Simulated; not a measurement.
Run report: CH₄FOSi (charge +1), single-point calculation

CH₄FOSi, charge +1, computed with HF/STO-3G, UHF.

The geometry was optimised with HF/STO-3G.

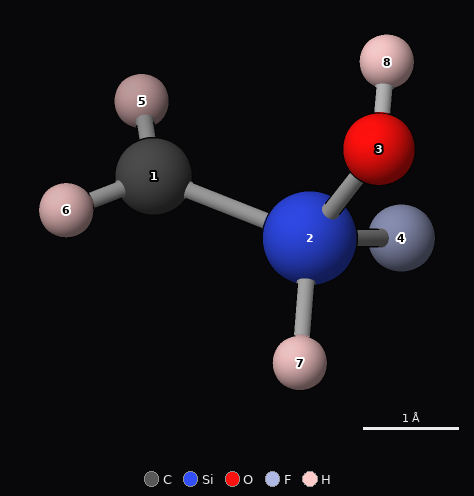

Figure 1. The structure as given in the input (ball-and-stick view, seen at a tilt; atoms are numbered from 1 in the order of the input).

**The input**
```yaml
crystal:
  periodic: [false, false, false]
  atoms:
    - symbol: C
      position_ang: [-1.164076, 0.462650, 0.197167]
    - symbol: Si
      position_ang: [0.346940, -0.332008, -0.476013]
    - symbol: O
      position_ang: [1.402150, -0.814577, 0.724454]
    - symbol: F
      position_ang: [1.121269, 0.735229, -1.403409]
    - symbol: H
      position_ang: [-1.202891, 1.503116, 0.485530]
    - symbol: H
      position_ang: [-2.077122, -0.086036, 0.374344]
    - symbol: H
      position_ang: [0.025876, -1.494828, -1.228090]
    - symbol: H
      position_ang: [1.640155, -0.030847, 1.270217]
basis:
  gaussian:
    orbitals: STO-3G
total_charge: 1
magnetization:
  spin_polarized: true
  initial_magnetization: 0
hamiltonian:
  xc: hf
```

Run on 1 thread of Arm Neoverse V2, 112 GiB of memory available, shared host.

Run as:
```bash
dft run in.yaml --threads 1 --pin off --max-ram 3480MiB --events-out events.jsonl --progress --plain --runs-dir runs
```

**Log**
```
Functional definition: HF
  name "HF"
  exchange = exact_x
  correlation = 0
356 factors; integrals over basis functions are off by at most 5.0e-5 eV
mean field evaluation 1: about -13515.8424 eV, gradient 2.7e1 eV
mean field evaluation 2: about -13515.9021 eV, gradient 2.7e1 eV
mean field evaluation 4: about -13521.9887 eV, gradient 3.0e0 eV
mean field evaluation 8: about -13522.0990 eV, gradient 8.5e-4 eV
mean field evaluation 16: about -13513.8390 eV, gradient 1.8e1 eV
mean field evaluation 32: about -13521.9031 eV, gradient 4.4e-1 eV
mean field evaluation 64: about -13521.3390 eV, gradient 4.4e-1 eV
mean field evaluation 96: about -13521.6767 eV, gradient 1.5e0 eV
mean field evaluation 128: about -13522.2960 eV, gradient 1.1e0 eV
mean field evaluation 160: about -13521.9809 eV, gradient 1.4e0 eV
mean field -13522.74030801 eV, -496.9515402766 hartree, gradient 1.3e-5 eV, S^2 1.012540; 4 other end points of the search recorded, 0 dependent functions left out
reference -13522.74030801 eV, -496.9515402766 hartree; 20, 20 occupied and 8, 8 virtual orbitals, 356 factors
Total energy: -13522.74030801 eV, -496.9515402766 hartree
```

**Key numbers**

```tsv
quantity	value
outcome	converged
total energy	−496.951540 hartree
basis functions	28
⟨S²⟩	1.013
SCF solution under orbital rotations	stable
wall time	0.57 s
peak memory	0.08 GiB
```

**Notes**

⟨S²⟩ is 1.01 against 0.00 for a pure state: the solution is spin-contaminated.
